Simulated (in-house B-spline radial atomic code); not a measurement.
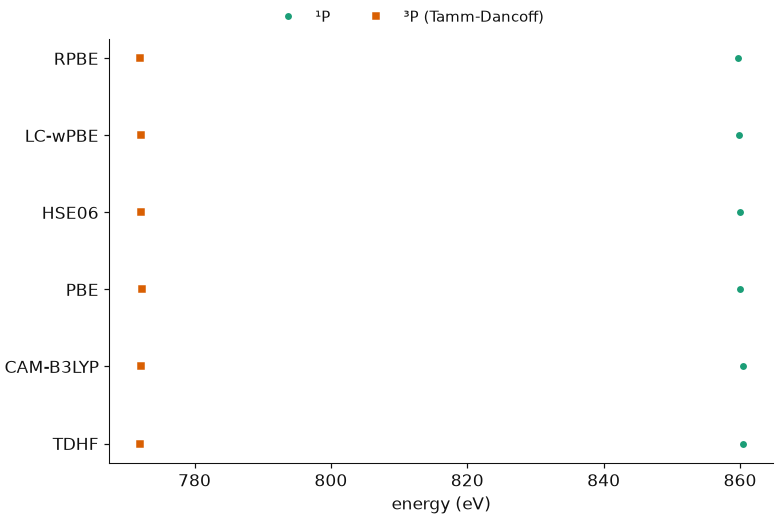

Og⁸²⁺ (Z = 118), configuration [Ar] 3d10 4s2 4p6. All runs are linear response, scalar-relativistic (spin-free X2C), without spin-orbit coupling, computed with an in-house B-spline radial code. The plot shows the lowest ¹P (full response) and ³P (Tamm-Dancoff) excitations, 4p→4d, by CAM-B3LYP, HSE06, LC-wPBE, PBE, RPBE and TDHF.

**How far do the methods spread?**

The ¹P energy runs from 859.8 eV (RPBE) to 860.5 eV (TDHF), the ³P energy from 772.0 eV (TDHF) to 772.3 eV (PBE). The gap between the two (full singlet less Tamm-Dancoff triplet) is smallest for PBE (87.7 eV) and largest for TDHF (88.5 eV). Spin-orbit splitting, absent here, is large and would split and mix these terms.

Time and hardware: 6 timed runs behind this took 1.8 to 2.8 s of wall time each (median 2.2 s), on one thread of Arm Neoverse N1. The hosts were shared, so the times are rough.
